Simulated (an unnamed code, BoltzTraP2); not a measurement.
# Band extrema and thermoelectric coefficients of GeF2 (invented, rutile type), part 2 of 3

Aim: where do the bands of GeF2 (invented, rutile type) have their extrema, how heavy are electrons and holes, and what Seebeck coefficient follows?

unnamed code; DFT PBEsol, scalar-relativistic, plane waves, PAW.

So far, gap on the ground-state mesh (eV): step 2 (a first look on a coarse mesh) 1.78; step 3 (relaxing cell and atoms) 2.78; step 4 (relaxing cell and atoms, k-mesh 6×6×8, smearing width 0.02 eV) 2.77. The relaxed cell has a = 5.163, c = 3.492 Å (conventional setting).

## (5) Tighter thresholds

The runs that follow take small differences, which need a base closer to rest than an ordinary relaxation gives.

Input file input.yaml:

```yaml
crystal:
  lattice:
    - [5.1632894328, 0.0, 0.0]
    - [0.0, 5.1632894328, 0.0]
    - [0.0, 0.0, 3.4919052623]
  atoms:
    - { symbol: Ge, position: [0.0, 0.0, 0.0] }
    - { symbol: Ge, position: [0.5, 0.5, 0.5] }
    - { symbol: F, position: [0.3024335637, 0.3024335637, 0.0] }
    - { symbol: F, position: [0.6975664363, 0.6975664363, 0.0] }
    - { symbol: F, position: [0.8024335637, 0.1975664363, 0.5] }
    - { symbol: F, position: [0.1975664363, 0.8024335637, 0.5] }
kpoints:
  mp_grid: { grid: [6, 6, 8] }
hamiltonian:
  xc: pbesol
scf:
  occupations: { method: fixed }
output:
  forces: true
  stress: true
  eigenvalues: true
relax:
  adjacent_minimum: "off"
  f_tol: 0.001
  max_steps: 60
  cell: { stress_tol: 0.01 }
```

The run is started by

```
$ dft run input.yaml --threads 4 --pin off --max-ram 9216MiB --backend cpu --events-out ev --progress --plain --runs-dir out
```

Numbers of over 12 decimals in the logs are rounded to 6 here.

Log:

```text
[...]
Crystal: 6 atoms, lattice volume = 93.093 Å³
Basis set: ecut = 420 eV, 1835 PW (Γ), exchange–correlation on 72×72×48 points (8 copies of the dense FFT grid, shifted against one another)
Bands: 34, of which v1, the nominal top of the filled ones, is band 28 counted from 1 (27 counted from 0)
Symmetry: 16 space group operations
[...]
k-points: 50 of 288
[...]
cell:  # Å, volume = 93.1183 Å³
    - [5.163383, 0.0, 0.0]
    - [0.0, 5.163383, 0.0]
    - [0.0, 0.0, 3.492742]
  atoms:
    - { symbol: Ge, position: [0, 0.0, 0.0] }
    - { symbol: Ge, position: [0.5, 0.5, 0.5] }
    - { symbol: F, position: [0.302464, 0.302464, 0.0] }
    - { symbol: F, position: [0.697536, 0.697536, 0.0] }
    - { symbol: F, position: [0.802464, 0.197536, 0.5] }
    - { symbol: F, position: [0.197536, 0.802464, 0.5] }
[key lines of the parts left out:]
SCF converged after 7 iterations
Free energy (F): -11709.076538 eV
Fermi energy:    4.284397 eV
P = ⅓ Tr σ = 0.0055 GPa (0.055 kbar)
```

Wall time 3.1 s (4 threads of Intel Xeon 6975P-C (Granite Rapids), shared host); peak memory 0.52 GiB.

Little changed from the start: no atom moved by 0.005 Å and no cell edge by 0.1 %.

Numbers from this step:

```
free energy                         : -11709.0765 eV
pressure                            : 0.005456 GPa
gap on the ground-state mesh        : 2.776 eV
direct gap on the ground-state mesh : 2.876 eV
```

## (6) Bands over the whole zone

Transport needs the bands over the whole zone. They are solved at fixed density on 10×10×14 points, with empty bands.

Input file input.yaml:

```yaml
crystal:
  lattice:
    - [5.1633829729, 0.0, 0.0]
    - [0.0, 5.1633829729, 0.0]
    - [0.0, 0.0, 3.4927424913]
  atoms:
    - { symbol: Ge, position: [0.0, 0.0, 0.0] }
    - { symbol: Ge, position: [0.5, 0.5, 0.5] }
    - { symbol: F, position: [0.3024637504, 0.3024637504, 0.0] }
    - { symbol: F, position: [0.6975362496, 0.6975362496, 0.0] }
    - { symbol: F, position: [0.8024637504, 0.1975362496, 0.5] }
    - { symbol: F, position: [0.1975362496, 0.8024637504, 0.5] }
kpoints:
  mp_grid: { grid: [6, 6, 8] }
  band_path:
    path:
      - [[0.0, 0.0, 0.0], [0.0, 0.5, 0.0], [0.5, 0.5, 0.0], [0.0, 0.0, 0.0], [0.0, 0.0, 0.5], [0.0, 0.5, 0.5], [0.5, 0.5, 0.5], [0.0, 0.0, 0.5]]
      - [[0.0, 0.5, 0.0], [0.0, 0.5, 0.5]]
      - [[0.5, 0.5, 0.0], [0.5, 0.5, 0.5]]
    npoints: 8
hamiltonian:
  xc: pbesol
scf:
  occupations: { method: gaussian, width: 0.01 }
  n_extra_bands: 12
output:
  eigenvalues: true
  boltztrap: { nscf_kmesh: [10, 10, 14] }
checkpoint:
  read: start.run
  write: ck
  compress: false
  write_wavefunctions: false
  write_every: 100000
```

Log:

```text
Warning: checkpoint.read: basis.xc_grid differs: saved 2, current 1 (points along each axis for each point of the dense box; where the key is left out runs that use forces, runs that use the stress, dielectric runs by a finite field, finite-displacement phonons, runs of phonons.displacement_patterns under a GGA or a meta-GGA, phonons by method: dfpt, dielectric runs by the response, runs on support functions, runs on [...]
[...]
Crystal: 6 atoms, lattice volume = 93.118 Å³
Basis set: ecut = 420 eV, 1835 PW (Γ)
Bands: 40, of which v1, the nominal top of the filled ones, is band 28 counted from 1 (27 counted from 0)
Symmetry: 16 space group operations
[...]
k-points: 50 of 288
[...]
SCF iter   1: F=—  HF=-11709.076706 eV  |F-HF|=—  |Δ(HF+E_count)|=         —  Δρ=1.15e-6  dr2=8.21e-10  ethr=1.38e-7  ⟨swp⟩=3.2  Hψ=12868  notcnv=0
eigensolver tolerance schedule: the retry pair's looser diagonalisation over-reported the residual by 94001.48 of it (diagonalisation noise at an unbounded share of the residual, at the tolerance the schedule requests for it); recorded, not acted on — ethr = c·dr2/N_el stays at c = 1.0e-1
[...]
SCF iter   2: F=-11709.076706 eV  HF=-11709.076706 eV  |F-HF|=5.69e-10  |Δ(HF+E_count)|=   4.56e-8  Δρ=5.59e-7  dr2=2.64e-10  ethr=1.47e-12  ⟨swp⟩=4.4  Hψ=6035  notcnv=0
SCF 1 converged in 2 iterations: F = -11709.076706 eV  dr2 = 2.64e-10
[...]
NSCF: frozen V_eff on 75 k-points
[...]
SCF converged after 2 iterations
Free energy (F): -11709.076706 eV
[...]
Internal energy: -11709.076706 eV  (E = F + TS)
E sigma→0 (E₀):  -11709.076706 eV
Fermi energy:    5.672375 eV
[...]
--- Band table (eV; the first three rows and the last of 50) ---
  k-point 0: bands = [... 24 lower, 0.7559, 0.7559, 1.0553, 4.1840, 7.0603, 7.0603, 9.8544, 10.4753, ... 8 higher]
  k-point 1: bands = [... 24 lower, 0.7366, 0.9038, 1.0117, 4.2440, 7.3988, 7.3988, 9.4462, 10.4680, ... 8 higher]
  k-point 2: bands = [... 24 lower, 0.6662, 0.8821, 1.9131, 4.2844, 8.2167, 8.2167, 8.8415, 10.1312, ... 8 higher]
  k-point 49: bands = [... 24 lower, 0.7046, 0.7046, 2.9789, 2.9789, 9.0431, 9.0431, 9.3098, 9.3098, ... 8 higher]
```

The job ended after 3.8 s (4 threads; peak memory 0.57 GiB).

This step gave:

* free energy: -11709.0767 eV

The electronic bands at the labelled points (eV, zero at the Fermi level of the run; v1 is the highest filled band, c1 the lowest empty one):

| point | v4 | v3 | v2 | v1 | c1 | c2 | c3 | c4 |
| --- | --- | --- | --- | --- | --- | --- | --- | --- |
| Γ | -4.92 | -4.92 | -4.62 | -1.49 | 1.39 | 1.39 | 4.18 | 4.80 |
| X | -4.87 | -4.87 | -3.17 | -3.17 | 2.00 | 2.00 | 3.90 | 3.90 |
| M | -5.04 | -5.04 | -2.94 | -2.94 | 1.62 | 1.62 | 4.46 | 4.46 |
| Γ | -4.92 | -4.92 | -4.62 | -1.49 | 1.39 | 1.39 | 4.18 | 4.80 |
| Z | -5.16 | -5.16 | -2.08 | -2.08 | 3.06 | 3.06 | 4.09 | 4.09 |
| R | -5.02 | -5.02 | -1.96 | -1.96 | 1.84 | 1.84 | 4.09 | 4.09 |
| A | -4.97 | -4.97 | -2.69 | -2.69 | 3.37 | 3.37 | 3.64 | 3.64 |
| Z | -5.16 | -5.16 | -2.08 | -2.08 | 3.06 | 3.06 | 4.09 | 4.09 |
| jump to X | -4.87 | -4.87 | -3.17 | -3.17 | 2.00 | 2.00 | 3.90 | 3.90 |
| R | -5.02 | -5.02 | -1.96 | -1.96 | 1.84 | 1.84 | 4.09 | 4.09 |
| jump to M | -5.04 | -5.04 | -2.94 | -2.94 | 1.62 | 1.62 | 4.46 | 4.46 |
| A | -4.97 | -4.97 | -2.69 | -2.69 | 3.37 | 3.37 | 3.64 | 3.64 |

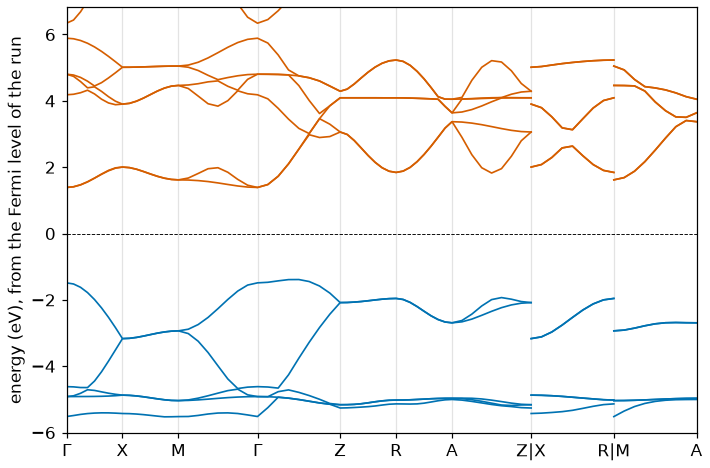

Electronic bands along the path; lines of filled and empty bands in two colours.

The path shows an indirect gap of 2.78 eV (valence top between Γ and Z, conduction bottom at Γ). The least direct gap is 2.88 eV.

## (7) Search between mesh points

An extremum need not lie on a mesh point. Small steps around each candidate give slope and curvature, and a Newton step moves towards the true extremum.

input.yaml, the sections that differ from step 6:

```yaml
kpoints:
  mp_grid: { grid: [6, 6, 8] }
output:
  eigenvalues: true
  eigenstates:
    kpoints:
      - [0.2, 0.3, -0.5]
      - [0.25, 0.3, -0.5]
      - [0.2, 0.35, -0.5]
      - [0.2, 0.3, -0.46617777]
      - [0.235355339, 0.335355339, -0.5]
      - [0.235355339, 0.264644661, -0.5]
      - [0.235355339, 0.3, -0.476084072]
      - [0.235355339, 0.3, -0.523915928]
      [... 30 more points cut here ...]
# crystal, hamiltonian, scf, checkpoint: as in step 6
```

Log:

```text
[...]
Crystal: 6 atoms, lattice volume = 93.118 Å³
Basis set: ecut = 420 eV, 1835 PW (Γ)
Bands: 40, of which v1, the nominal top of the filled ones, is band 28 counted from 1 (27 counted from 0)
Symmetry: 16 space group operations
[...]
k-points: 50 of 288
[...]
SCF iter   2: F=-11709.076706 eV  HF=-11709.076706 eV  |F-HF|=5.69e-10  |Δ(HF+E_count)|=   4.56e-8  Δρ=5.59e-7  dr2=2.64e-10  ethr=1.47e-12  ⟨swp⟩=4.4  Hψ=6035  notcnv=0
SCF 1 converged in 2 iterations: F = -11709.076706 eV  dr2 = 2.64e-10
[...]
SCF converged after 2 iterations
Free energy (F): -11709.076706 eV
[...]
Internal energy: -11709.076706 eV  (E = F + TS)
E sigma→0 (E₀):  -11709.076706 eV
Fermi energy:    5.672375 eV
[...]
--- Band table (eV; the first three rows and the last of 50) ---
  k-point 0: bands = [... 24 lower, 0.7559, 0.7559, 1.0553, 4.1840, 7.0603, 7.0603, 9.8544, 10.4753, ... 8 higher]
  k-point 1: bands = [... 24 lower, 0.7366, 0.9038, 1.0117, 4.2440, 7.3988, 7.3988, 9.4462, 10.4680, ... 8 higher]
  k-point 2: bands = [... 24 lower, 0.6662, 0.8821, 1.9131, 4.2844, 8.2167, 8.2167, 8.8415, 10.1312, ... 8 higher]
  k-point 49: bands = [... 24 lower, 0.7046, 0.7046, 2.9789, 2.9789, 9.0431, 9.0431, 9.3098, 9.3098, ... 8 higher]
```

Run time: 1.5 s. Hardware: 4 threads; peak memory 0.49 GiB.

## (8) Locating the extrema

input.yaml, the sections that differ from step 7:

```yaml
output:
  eigenvalues: true
  eigenstates:
    kpoints:
      - [0.249592413, 0.243736401, -0.5]
      - [0.26625908, 0.243736401, -0.5]
      - [0.249592413, 0.260403068, -0.5]
      - [0.249592413, 0.243736401, -0.488725923]
      - [0.261377526, 0.255521514, -0.5]
      - [0.261377526, 0.231951288, -0.5]
      - [0.261377526, 0.243736401, -0.492028024]
      - [0.261377526, 0.243736401, -0.507971976]
      [... 30 more points cut here ...]
# crystal, kpoints, hamiltonian, scf, checkpoint: as in step 7
```

Log:

```text
[...]
Crystal: 6 atoms, lattice volume = 93.118 Å³
Basis set: ecut = 420 eV, 1835 PW (Γ)
Bands: 40, of which v1, the nominal top of the filled ones, is band 28 counted from 1 (27 counted from 0)
Symmetry: 16 space group operations
[...]
k-points: 50 of 288
[...]
--- Band table (eV; the first three rows and the last of 50) ---
  k-point 0: bands = [... 24 lower, 0.7559, 0.7559, 1.0553, 4.1840, 7.0603, 7.0603, 9.8544, 10.4753, ... 8 higher]
  k-point 1: bands = [... 24 lower, 0.7366, 0.9038, 1.0117, 4.2440, 7.3988, 7.3988, 9.4462, 10.4680, ... 8 higher]
  k-point 2: bands = [... 24 lower, 0.6662, 0.8821, 1.9131, 4.2844, 8.2167, 8.2167, 8.8415, 10.1312, ... 8 higher]
  k-point 49: bands = [... 24 lower, 0.7046, 0.7046, 2.9789, 2.9789, 9.0431, 9.0431, 9.3098, 9.3098, ... 8 higher]
[key lines of the parts left out:]
SCF converged after 2 iterations
Free energy (F): -11709.076706 eV
Fermi energy:    5.672375 eV
```

Elapsed: 1.4 s, on 4 threads; peak memory 0.49 GiB; 5 s of CPU time.

## (9) Effective masses

The curvature is taken from levels at small steps around each extremum, in 13 directions and at two step lengths.

input.yaml, the sections that differ from step 8:

```yaml
output:
  eigenvalues: true
  eigenstates:
    kpoints:
      - [0.0, 0.0, 0.0]
      - [0.006574223, 0.0, 0.0]
      - [0.0, 0.006574223, 0.0]
      - [0.0, 0.0, 0.004447098]
      - [0.004648678, 0.004648678, 0.0]
      - [0.004648678, -0.004648678, 0.0]
      - [0.004648678, 0.0, 0.003144573]
      - [0.004648678, 0.0, -0.003144573]
      [... 151 more points cut here ...]
# crystal, kpoints, hamiltonian, scf, checkpoint: as in step 8
```

Log:

```text
[...]
Crystal: 6 atoms, lattice volume = 93.118 Å³
Basis set: ecut = 420 eV, 1835 PW (Γ)
Bands: 40, of which v1, the nominal top of the filled ones, is band 28 counted from 1 (27 counted from 0)
Symmetry: 16 space group operations
[...]
k-points: 50 of 288
[...]
SCF iter   2: F=-11709.076706 eV  HF=-11709.076706 eV  |F-HF|=5.69e-10  |Δ(HF+E_count)|=   4.56e-8  Δρ=5.59e-7  dr2=2.64e-10  ethr=1.47e-12  ⟨swp⟩=4.4  Hψ=6035  notcnv=0
SCF 1 converged in 2 iterations: F = -11709.076706 eV  dr2 = 2.64e-10
[...]
SCF converged after 2 iterations
Free energy (F): -11709.076706 eV
[...]
Internal energy: -11709.076706 eV  (E = F + TS)
E sigma→0 (E₀):  -11709.076706 eV
Fermi energy:    5.672375 eV
[...]
--- Band table (eV; the first three rows and the last of 50) ---
  k-point 0: bands = [... 24 lower, 0.7559, 0.7559, 1.0553, 4.1840, 7.0603, 7.0603, 9.8544, 10.4753, ... 8 higher]
  k-point 1: bands = [... 24 lower, 0.7366, 0.9038, 1.0117, 4.2440, 7.3988, 7.3988, 9.4462, 10.4680, ... 8 higher]
  k-point 2: bands = [... 24 lower, 0.6662, 0.8821, 1.9131, 4.2844, 8.2167, 8.2167, 8.8415, 10.1312, ... 8 higher]
  k-point 49: bands = [... 24 lower, 0.7046, 0.7046, 2.9789, 2.9789, 9.0431, 9.0431, 9.3098, 9.3098, ... 8 higher]
```

It took 3.1 s on 4 threads; peak memory 0.58 GiB; 12 s of CPU time.

This step gave:

```yaml
gap: 2.770 eV
least_direct_gap_at_the_extrema: 2.876 eV
```

Principal masses from central differences at 0.008 and 0.03 1/Å; none where several bands meet, where no mass tensor could be fitted or where the gap at the point is too small for a parabola. Band extrema:

| band | point | k1 | k2 | k3 | valleys in the zone | degeneracy | E - E_VBM (eV) | direct gap there (eV) | m1 (m_e) | m2 (m_e) | m3 (m_e) | DOS mass of one valley (m_e) | conductivity mass (m_e) | non-parabolicity (1/eV) |
| --- | --- | --- | --- | --- | --- | --- | --- | --- | --- | --- | --- | --- | --- | --- |
| conduction | Γ | 0 | 0 | 0 | 1 | 2 | 2.77 | 2.876 | - | - | - | - | - | - |
| conduction | (0.25,0.25,-0.5) | 0.2467 | 0.2467 | -0.5 | 4 | 1 | 3.204 | 3.808 | 0.292 | 0.824 | 14.8 | 1.53 | 0.638 | - |
| valence | Γ-Z 0.45 | 0 | 0 | 0.2227 | 2 | 1 | 0 | 3.727 | 1.02 | 1.02 | 1.83 | 1.24 | 1.2 | - |

Cartesian directions of the cell. Directional masses, by row:

| band | point | branch from the edge | offset from the edge (eV) | m along 100 (m_e) | m along 010 (m_e) | m along 001 (m_e) | m along 110 (m_e) | m along 101 (m_e) | m along 011 (m_e) | m along 111 (m_e) |
| --- | --- | --- | --- | --- | --- | --- | --- | --- | --- | --- |
| conduction | Γ | 1 | 0 | 1.11 | 1.11 | 0.536 | 3.58 | 0.723 | 0.723 | 1.24 |
| conduction | Γ | 2 | 0 | 1.04 | 1.04 | 0.536 | 0.632 | 0.709 | 0.709 | 0.595 |
| conduction | (0.25,0.25,-0.5) | 1 | 0 | 0.573 | 0.573 | 0.825 | 0.292 | 0.674 | 0.674 | 0.373 |
| valence | Γ-Z 0.45 | 1 | 0 | 1.02 | 1.02 | 1.83 | 1.02 | 1.31 | 1.31 | 1.2 |

The refined gap is 2.770 eV, 6 meV under the value on the ground-state mesh, which misses an extremum.

(Continued in part 3 of 3.)

[Launcher and loader lines and one remark on files are left out of these logs.]

[Logs are printed without paths, hosts, clocks, repeated set-up lines and the standing remarks that a program may print on its own settings, such as how far it seeks lower states.]

[Hosts, paths, dates, database ids (printed as entryN), source tags and the programs' standing remarks are cut or masked in the printed files.]
